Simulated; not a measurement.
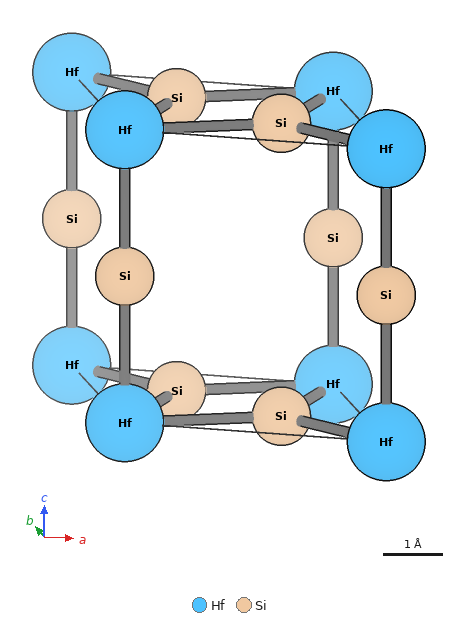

Fig. 1: The structure as given in the input (ball-and-stick view of the cell of the calculation, seen slightly off an axis).

# HfSi$_{3}$: single-point calculation

- system: HfSi$_{3}$ (P6/mmm, 4 atoms in the cell)
- method: DFT, PBE, paw_fr, spin-orbit coupling

The structure was made by swapping elements on the sites of another compound; it need not be a known phase.

## The program's output
```
Engine: dft, aarch64-unknown-linux-gnu
Pseudopotentials: kind: paw_fr
Pseudopotential: Hf, paw_fr, valence charge 26, recommended cutoff 420 eV (normal), Hf.paw#standard-fr
Pseudopotential: Si, paw_fr, valence charge 4, recommended cutoff 420 eV (normal), Si.paw#standard-fr
Functional definition: PBE
  parameter kappa = 0.804
  parameter beta = 0.06672455060314922
  exchange = pbe_x(kappa = kappa, mu = beta*pi^2/3)
  correlation = pbe_c(beta = beta)
non-collinear run that drives no moment, with spin-orbit: no starting moment large enough to seed its density (crystal.atoms[].spin), no starting occupations that ask for one, no magnetisation constraint and no magnetic field, so the semilocal B_xc is pinned to zero
Crystal: 4 atoms, lattice volume = 97.821 Å³
Basis set: ecut = 420 eV, 1907 PW (Γ), exchange–correlation on 80×80×90 points (8 copies of the dense FFT grid, shifted against one another)
Bands: 46, of which v1, the nominal top of the filled ones, is band 38 counted from 1 (37 counted from 0)
Symmetry: 24 space group operations + 24 with time reversal
Magnetic group: BNS 191.234 (UNI 1464), of the structure as read, at distance tolerance 4.6e-5 Å
k-points: 8 of 48
Projection manifold: j_resolved (fully-relativistic pseudo-atomic orbitals)
Non-local potential: Hf, projectors of the file, l = 0: 3, l = 1: 4, l = 2: 4, l = 3: 6
Non-local potential: Si, projectors of the file, l = 0: 2, l = 1: 4, l = 2: 4
PAW form: soft (Blöchl's): semilocal exchange-correlation on the pseudo side does not see the compensation charge
PAW one-centre angular grid: Hf, 590 points (default); XC on 64 Gauss nodes
PAW one-centre angular grid: Si, 110 points (default); XC on 64 Gauss nodes
Initial density: superposition of atomic densities (chi_scale 0.1, normalization cell, long waves kept (reshape's long-wave potential 0.00 eV rms))
Initial wavefunctions: pseudopotential atomic-orbital guess
Functional: x = pbe(κ = 0.804, μ = 0.2195149727645171), c = pbe(β = 0.06672455060314922)
SCF iter   1: F=—  HF=-17646.326701 eV  |F-HF|=—  |Δ(HF+E_count)|=         —  Δρ=5.35e-2  dr2=8.32e0  dr2_m=0.00e0 (ungated)  ethr=3.10e-3  |M|=0.00e0 ∫|m|=0.00e0 μB  |m|>n=0.0e0 m-floor=0.0e0 τ_xc=0.0e0  β_m=0.30  ⟨swp⟩=5.8  Hψ=828  notcnv=0
preconditioner: auto → Resta (q_TF=auto, 2.331 Å⁻¹)  ε∞=5.6  [insulator: Δε(μ)=0.166 eV  Ē_g=9.627 eV  σ=0.100 eV  W_gap=0.63  n_scr=20 (ndim 8)  ℏωp=20.6 eV  f_vac=0.000  D(μ)=2.92/eV (n_scr^D=20)  ε∞_Penn≈5.6]
spin=Noncollinear: Resta preconditioning applied to the charge; magnetization (m_x, m_y, m_z) channels mix plain (no charge-response kernel on spin).
SCF iter   2: F=—  HF=-17644.997657 eV  |F-HF|=—  |Δ(HF+E_count)|=    1.33e0  Δρ=3.07e-2  dr2=2.41e0  dr2_m=0.00e0 (ungated)  ethr=3.10e-3  |M|=0.00e0 ∫|m|=0.00e0 μB  |m|>n=0.0e0 m-floor=0.0e0 τ_xc=0.0e0  β_m=0.46  ⟨swp⟩=3.0  Hψ=314  notcnv=0  defer=16
preconditioner: auto → Kerker (q_TF=auto, 2.331 Å⁻¹)  [metal: Δε(μ)=0.044 eV  Ē_g=8.906 eV  σ=0.100 eV  W_gap=0.24  n_scr=20 (ndim 8)  ℏωp=20.6 eV  f_vac=0.000  D(μ)=4.76/eV (n_scr^D=52)]
spin=Noncollinear: Kerker preconditioning applied to the charge; magnetization (m_x, m_y, m_z) channels mix plain (no charge-response kernel on spin).
SCF iter   3: F=—  HF=-17644.499314 eV  |F-HF|=—  |Δ(HF+E_count)|=   4.98e-1  Δρ=1.19e-2  dr2=2.23e-1  dr2_m=0.00e0 (ungated)  ethr=3.10e-3  |M|=0.00e0 ∫|m|=0.00e0 μB  |m|>n=0.0e0 m-floor=0.0e0 τ_xc=0.0e0  β_m=0.49  ⟨swp⟩=2.6  Hψ=305  notcnv=0  defer=16
SCF iter   4: F=—  HF=-17644.456865 eV  |F-HF|=—  |Δ(HF+E_count)|=   4.24e-2  Δρ=7.10e-3  dr2=8.74e-2  dr2_m=0.00e0 (ungated)  ethr=5.87e-4  |M|=0.00e0 ∫|m|=0.00e0 μB  |m|>n=0.0e0 m-floor=0.0e0 τ_xc=0.0e0  β_m=0.69  ⟨swp⟩=2.4  Hψ=318  notcnv=0  defer=16
SCF iter   5: F=—  HF=-17644.442482 eV  |F-HF|=—  |Δ(HF+E_count)|=   1.44e-2  Δρ=3.47e-3  dr2=2.67e-2  dr2_m=0.00e0 (ungated)  ethr=2.30e-4  |M|=0.00e0 ∫|m|=0.00e0 μB  |m|>n=0.0e0 m-floor=0.0e0 τ_xc=0.0e0  β_m=0.75  ⟨swp⟩=1.2  Hψ=178  notcnv=0  defer=16
SCF iter   6: F=—  HF=-17644.438945 eV  |F-HF|=—  |Δ(HF+E_count)|=   3.54e-3  Δρ=1.35e-3  dr2=7.95e-3  dr2_m=0.00e0 (ungated)  ethr=7.03e-5  |M|=0.00e0 ∫|m|=0.00e0 μB  |m|>n=0.0e0 m-floor=0.0e0 τ_xc=0.0e0  β_m=0.83  ⟨swp⟩=2.8  Hψ=329  notcnv=0  defer=16
SCF iter   7: F=—  HF=-17644.439408 eV  |F-HF|=—  |Δ(HF+E_count)|=   4.63e-4  Δρ=5.05e-4  dr2=4.57e-4  dr2_m=0.00e0 (ungated)  ethr=2.09e-5  |M|=0.00e0 ∫|m|=0.00e0 μB  |m|>n=0.0e0 m-floor=0.0e0 τ_xc=0.0e0  β_m=0.90  ⟨swp⟩=2.0  Hψ=228  notcnv=0  defer=16
SCF iter   8: F=—  HF=-17644.439694 eV  |F-HF|=—  |Δ(HF+E_count)|=   2.86e-4  Δρ=2.20e-4  dr2=1.12e-4  dr2_m=0.00e0 (ungated)  ethr=1.20e-6  |M|=0.00e0 ∫|m|=0.00e0 μB  |m|>n=0.0e0 m-floor=0.0e0 τ_xc=0.0e0  β_m=0.95  ⟨swp⟩=2.6  Hψ=306  notcnv=0  defer=16
SCF iter   9: F=—  HF=-17644.439713 eV  |F-HF|=—  |Δ(HF+E_count)|=   1.88e-5  Δρ=3.85e-5  dr2=2.01e-6  dr2_m=0.00e0 (ungated)  ethr=2.95e-7  |M|=0.00e0 ∫|m|=0.00e0 μB  |m|>n=0.0e0 m-floor=0.0e0 τ_xc=0.0e0  β_m=0.97  ⟨swp⟩=2.0  Hψ=272  notcnv=0  defer=16
SCF iter  10: F=—  HF=-17644.439717 eV  |F-HF|=—  |Δ(HF+E_count)|=   4.36e-6  Δρ=9.74e-6  dr2=1.22e-7  dr2_m=0.00e0 (ungated)  ethr=5.30e-9  |M|=0.00e0 ∫|m|=0.00e0 μB  |m|>n=0.0e0 m-floor=0.0e0 τ_xc=0.0e0  β_m=0.99  ⟨swp⟩=2.1  Hψ=340  notcnv=0  defer=16
SCF iter  11: F=-17644.439717 eV  HF=-17644.439717 eV  |F-HF|=3.74e-9  |Δ(HF+E_count)|=   6.51e-8  Δρ=2.37e-6  dr2=8.37e-9  dr2_m=0.00e0 (ungated)  ethr=2.63e-10  |M|=0.00e0 ∫|m|=0.00e0 μB  |m|>n=0.0e0 m-floor=0.0e0 τ_xc=0.0e0  ⟨swp⟩=12.1  Hψ=863  notcnv=0
SCF 1 converged in 11 iterations: F = -17644.439717 eV  dr2 = 8.37e-9
  greatest PAW one-centre occupation: 0.998 electrons in one spin orbital (limit 2), on the Hf atom at site 0 (counted from 0), in its partial waves of l = 0
```

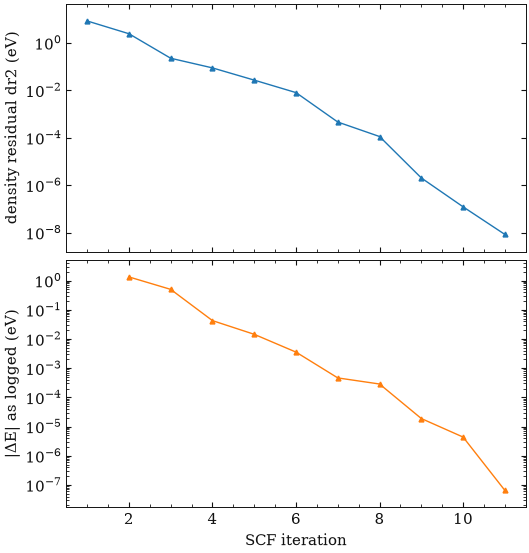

Fig. 2: Convergence of the self-consistent field: density residual dr2 and size of the energy change against the SCF iteration. The residual falls at every step.

```
SCF converged after 11 iterations
Magnetization: |M| = 0.0000 μB,  M = (+0.0000, +0.0000, +0.0000) μB
Absolute magnetization: 0.0000 μB (∫|m|)
  site 0: m = (+0.0000, +0.0000, +0.0000) μB, |m| = 0.0000 μB  (R = 1.05 Å)
  site 1: m = (+0.0000, +0.0000, +0.0000) μB, |m| = 0.0000 μB  (R = 1.05 Å)
  site 2: m = (+0.0000, +0.0000, +0.0000) μB, |m| = 0.0000 μB  (R = 1.12 Å)
  site 3: m = (+0.0000, +0.0000, +0.0000) μB, |m| = 0.0000 μB  (R = 1.12 Å)
Free energy (F): -17644.439717 eV
Harris-Foulkes:  -17644.439717 eV  (|F-HF|=3.74e-9)
Internal energy: -17644.408659 eV  (E = F + TS)
E sigma→0 (E₀):  -17644.424188 eV
Entropy (-TS):   -0.031058 eV (-7.765 meV/atom)
Fermi energy:    7.618045 eV
--- Per-component energies (eV) ---
  E_band       = -232.745236
  E_kinetic    = 541.466998
  E_local      = -8373.146074  (includes V_loc(G=0)·N_el)
  E_nonlocal   = -1167.852918
  E_hartree    = 3877.730032
  E_xc         = -462.992472
  E_vxc        = -403.087807  (∫ρ·V_xc dr)
  E_paw        = -8483.792732  (= ΣΔE_a)
  E_vpaw       = 1414.410029  (= ΣTr[D̂ρ^β])
  E_aug_tail   = 0.000006  (compensation charges beyond the density's cutoff)
  E_ewald      = -3575.821498
  E_smearing   = -0.031058  (= −TS)
  E_closure    = -0.000000  (closes the sum)
  Σ components = -17644.439717   (vs F -17644.439717, Δ=0.00e0)
--- Forces (eV/Å), atoms counted from 1 ---
  atom   1  Hf     0.00000000     0.00000000     0.00000000
  atom   2  Si     0.00000000     0.00000000     0.00000000
  atom   3  Si     0.00000000     0.00000000     0.00000000
  atom   4  Si    -0.00000000     0.00000000     0.00000000
  max |Σ_I F_I| component: 7.40e-17 eV/Å
--- Stress (GPa, compression-positive) ---
       -0.693603      -0.000000       0.000000
       -0.000000      -0.693603       0.000000
        0.000000       0.000000      -1.132156
  P = ⅓ Tr σ = -0.8398 GPa (-8.398 kbar)
--- Band table (eV; the first three rows and the last of 8) ---
  k-point 0: bands = ["-53.4240", "-53.4240", "-27.8388", "-27.8388", "-20.2125", "-20.2125", "-20.1806", "-20.1806", "-4.4074", "-4.4074", "-4.3875", "-4.3875", "-4.3787", "-4.3787", "-2.8501", "-2.8501", "-2.6736", "-2.6736", "-2.6506", "-2.6506", "-2.6408", "-2.6408", "-2.6397", "-2.6397", "0.8146", "0.8146", "3.8032", "3.8032", "3.8564", "3.8564", "4.4732", "4.4732", "4.9727", "4.9727", "7.4278", "7.4278", "7.7813", "7.7813", "8.8558", "8.8558", "9.0030", "9.0030", "10.1287", "10.1287", "10.8021", "10.8021"]
  k-point 1: bands = ["-53.4239", "-53.4239", "-27.8395", "-27.8395", "-20.2124", "-20.2124", "-20.1856", "-20.1856", "-4.4074", "-4.4074", "-4.3875", "-4.3875", "-4.3800", "-4.3800", "-2.6736", "-2.6736", "-2.6624", "-2.6624", "-2.6507", "-2.6507", "-2.6403", "-2.6403", "-2.6336", "-2.6336", "0.7574", "0.7574", "3.8412", "3.8412", "3.8953", "3.8953", "4.5309", "4.5309", "5.0387", "5.0387", "7.1441", "7.1441", "7.2588", "7.2588", "7.5723", "7.5723", "8.6097", "8.6097", "9.1550", "9.1550", "10.5484", "10.5484"]
  k-point 2: bands = ["-53.4240", "-53.4240", "-27.8400", "-27.8400", "-20.2207", "-20.2207", "-20.1824", "-20.1824", "-4.4071", "-4.4071", "-4.3879", "-4.3879", "-4.3795", "-4.3795", "-2.6725", "-2.6725", "-2.6510", "-2.6510", "-2.6498", "-2.6498", "-2.6402", "-2.6402", "-2.2256", "-2.2256", "0.8021", "0.8021", "1.6466", "1.6466", "4.1441", "4.1441", "5.2241", "5.2241", "6.2196", "6.2196", "7.5605", "7.5605", "7.7997", "7.7997", "8.0123", "8.0123", "8.6638", "8.6638", "8.8426", "8.8426", "9.9239", "9.9239"]
  k-point 7: bands = ["-53.4238", "-53.4238", "-27.8419", "-27.8419", "-20.2285", "-20.2285", "-20.1894", "-20.1894", "-4.4067", "-4.4067", "-4.3881", "-4.3881", "-4.3814", "-4.3814", "-2.6711", "-2.6711", "-2.6511", "-2.6511", "-2.6482", "-2.6482", "-2.6439", "-2.6439", "-0.9302", "-0.9302", "0.5151", "0.5151", "1.0838", "1.0838", "3.2808", "3.2808", "4.7987", "4.7987", "5.7538", "5.7538", "5.9050", "5.9050", "7.1497", "7.1497", "7.6240", "7.6240", "9.8179", "9.8179", "9.8686", "9.8686", "10.8517", "10.8517"]
```

This output came from the following input.

## Input file
```yaml
crystal:
  lattice:
    - [4.7052718305, 0.0, 0.0]
    - [-2.3526359153, 4.0748849369, 0.0]
    - [0.0, 0.0, 5.1019072784]
  atoms:
    - { symbol: Hf, position: [0.0, 0.0, 0.0] }
    - { symbol: Si, position: [0.0, 0.0, 0.5] }
    - { symbol: Si, position: [0.3333333333, 0.6666666667, 0.0] }
    - { symbol: Si, position: [0.6666666667, 0.3333333333, 0.0] }
basis:
  ecutwfc: 420
  ecutrho_ratio: 6
kpoints:
  mp_grid: { grid: [4, 4, 3] }
hamiltonian:
  xc: pbe
  pseudopotentials: { kind: paw_fr }
scf:
  occupations: { method: gaussian, width: 0.1 }
output:
  forces: true
  eigenvalues: true
  stress: true
magnetization:
  noncollinear: true
  spin_orbit: true
```

Command:
```bash
dft run input.yaml --threads 1 --pin off --max-ram 2560MiB --backend cpu --events-out ev --progress --plain --runs-dir out
```

## Summary

```json
{"quantity": "outcome", "value": "converged"}
{"quantity": "space group (tolerance 0.01 Å)", "value": "P6/mmm (191)"}
{"quantity": "electrons treated", "value": "38"}
{"quantity": "free energy", "value": "−17644.4397 eV"}
{"quantity": "Fermi energy", "value": "7.618 eV"}
{"quantity": "gap on the k-point mesh", "value": "none (metallic)"}
{"quantity": "net moment of the cell", "value": "0.00 μB"}
{"quantity": "integrated absolute moment", "value": "0.00 μB"}
{"quantity": "pressure", "value": "−0.84 GPa"}
{"quantity": "largest force (length of the vector)", "value": "under 0.001 eV/Å"}
{"quantity": "hardware", "value": "1 thread of Arm Neoverse V1, 24 GiB of memory available, shared host"}
{"quantity": "wall time", "value": "7.9 s"}
{"quantity": "peak memory", "value": "0.56 GiB"}
```

## Remarks

Settings chosen away from the usual ones: basis.ecutrho_ratio set to 6; kpoints.mp_grid.grid set to [4, 4, 3] (from [12, 12, 10]); hamiltonian.pseudopotentials set to {"kind": "paw_fr"}; magnetization set to {"noncollinear": true, "spin_orbit": true}. These settings are looser than, or depart from, a standard set-up, so the numbers are not reference values for this system.
